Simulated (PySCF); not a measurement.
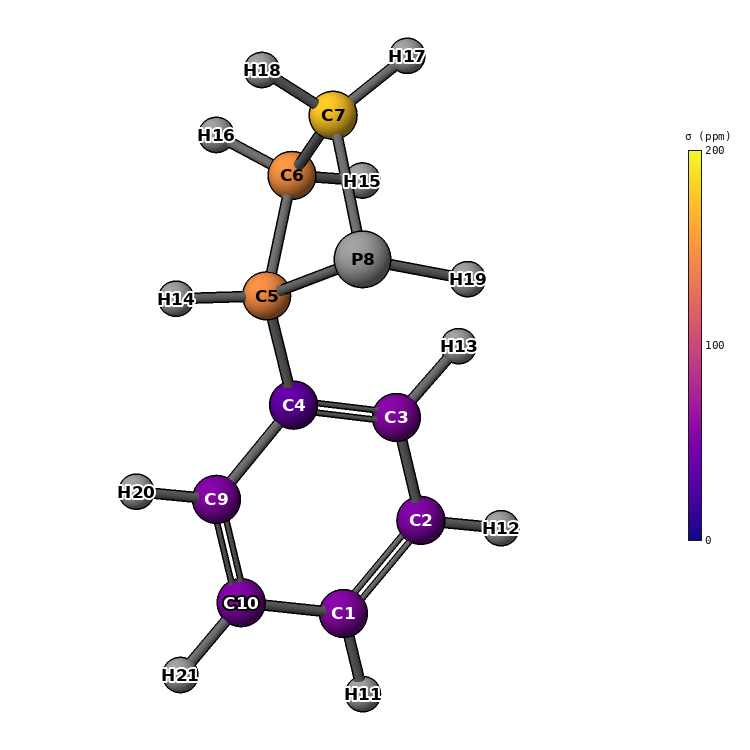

Atoms are coloured by their isotropic NMR shieldings (C only, the others grey). The geometry was computed by an optimisation with GFN2-xTB. No frequency run is at hand to confirm it as a minimum. Method: GIAO PBE0/pcSseg-1 NMR shielding, non-relativistic, gas phase (PySCF 2.14.0).

Give the isotropic NMR shieldings of the C atoms atom by atom.

```json
{"atom": "C1", "σ (ppm)": "55.3"}
{"atom": "C2", "σ (ppm)": "52.6"}
{"atom": "C3", "σ (ppm)": "55.2"}
{"atom": "C4", "σ (ppm)": "37.2"}
{"atom": "C5", "σ (ppm)": "145.5"}
{"atom": "C6", "σ (ppm)": "148.7"}
{"atom": "C7", "σ (ppm)": "175.4"}
{"atom": "C9", "σ (ppm)": "53.2"}
{"atom": "C10", "σ (ppm)": "53.1"}
```

The geometry is semi-empirical. Around P such bond lengths and angles can be off by a tenth of an ångström or more and by several degrees, and values that hang on the shape move with them.

Time and hardware: the PBE0/pcSseg-1 NMR shielding run behind this (21 atoms in its input) took 2.2 min of wall time on one thread (processor not recorded).
